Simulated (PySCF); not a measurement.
**C$_{4}$H$_{11}$P: density, localisation and related maps**

The calculation's input:

```
{"job": {"kind": "nmr", "xc": "PBE0", "basis": "pcSseg-1"}, "charge": 0, "multiplicity": 1}
C     -2.768332     0.047321    -0.155588
C     -1.391877    -0.205795    -0.721744
P     -0.032942     0.847186     0.043634
C      1.428693    -0.252842    -0.128051
C      2.781254     0.262686     0.480099
H     -3.458141    -0.701218    -0.587899
H     -3.116794     1.154542    -0.333184
H     -2.753060    -0.229095     0.996794
H     -1.410921    -0.049115    -1.848226
H     -1.139568    -1.329822    -0.534566
H     -0.179121     0.576867     1.363003
H      1.472798    -0.415001    -1.241867
H      1.215607    -1.209202     0.380928
H      3.462586    -0.629428     0.352367
H      3.253767     1.174870    -0.129530
H      2.506913     0.674496     1.542247
```

Launched as:

```sh
OMP_NUM_THREADS=1 python probes_run.py task.json out
```

Geometry: GFN2-xTB, normal-mode sample at 300 K.

Method: PBE0/pcSseg-1, SCF density, gas phase, non-relativistic (PySCF 2.14.0).

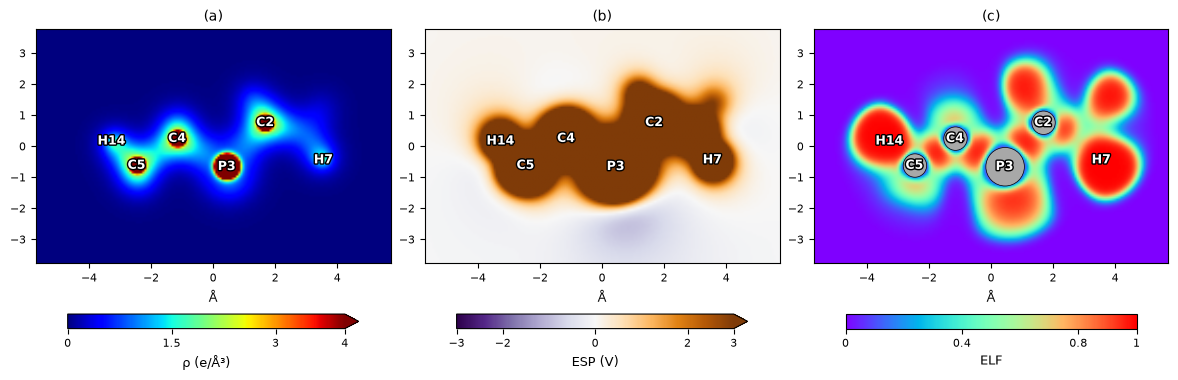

Figure 1. (a) electron density; (b) electrostatic potential; (c) electron localisation function on the plane of atoms C2, P3 and C4. Grey discs cover the atomic cores in the ELF map.

Q: What do the fields say about this system?

A:
- The section cuts through C, P and H sites.
- C–P (1.84 Å): ρ at the midpoint is about 1.1 e/Å³; the ELF peaks at about 0.95 between the atoms; a covalent bond.
- C–H (1.13 Å): ρ at the midpoint is about 1.8 e/Å³; the ELF climbs to about 1 towards the hydrogen, as it does in any bond to H (an ordinary covalent bond to hydrogen).
- C–C (1.57 Å): ρ at the midpoint is about 1.5 e/Å³; the ELF peaks at about 0.95 between the atoms: a covalent bond.
- C–P (1.88 Å): ρ at the midpoint is about 1.1 e/Å³; the ELF peaks at about 0.95 between the atoms (localised, covalent bonding).
- The ELF also peaks beside P3, away from the bonds: lone-pair regions.
- In this plane, outside the dense part of the molecule, the potential is most negative (−0.9 V) near P3.

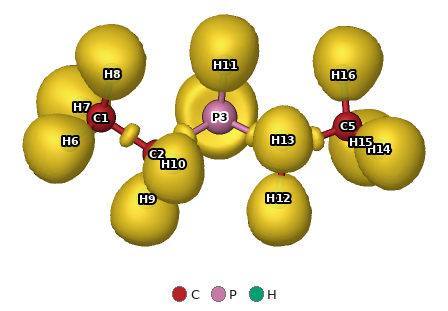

Figure 2. Isosurface of the electron localisation function at 0.9 (yellow), seen at a tilt. Only the valence region is drawn (cores and ρ < 0.01 e/Å³ removed).

Q: Describe the localisation domains.

A: The surface consists of two regions between bonded C–C atoms (shared pairs), two regions between bonded C–P atoms (shared pairs), eleven regions around hydrogen nuclei and one lobe on P, pointing away from the bonds (lone pairs).


C–C (1.51 Å): the ELF peaks at about 0.95 between the atoms; a covalent bond.

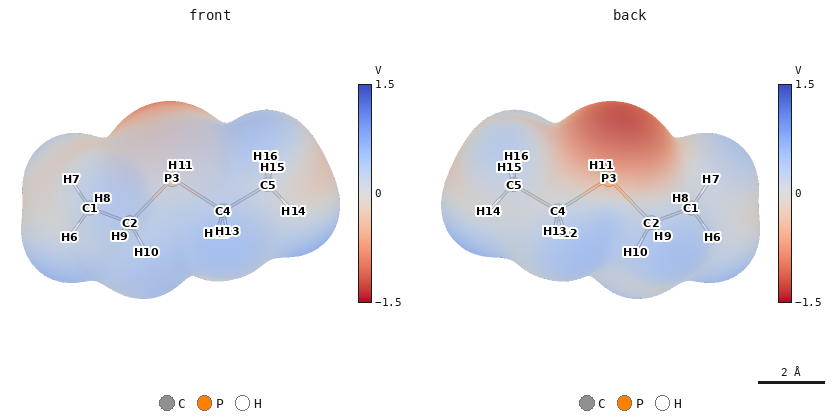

Figure 3. The molecular electrostatic potential painted on the density surface at 0.001 e/bohr³, seen from the front and from behind; the colour scale runs from red (negative) to blue (positive).

Q: Which sites attract a positive test charge, and which a negative one?

A: A positive charge is drawn to the negative regions and a negative charge to the positive ones. The most negative region (about −1.3 V, or −30 kcal/mol for a unit charge) lies over P3, the most positive (about +0.5 V, or +12 kcal/mol for a unit charge) over the H atoms.

Run time: the PBE0/pcSseg-1 NMR shielding run behind this (16 atoms in its input) took 19 s of wall time on one thread of Arm Neoverse V2, with a peak memory of 0.7 GiB. The host was shared with other jobs, which can slow a run.
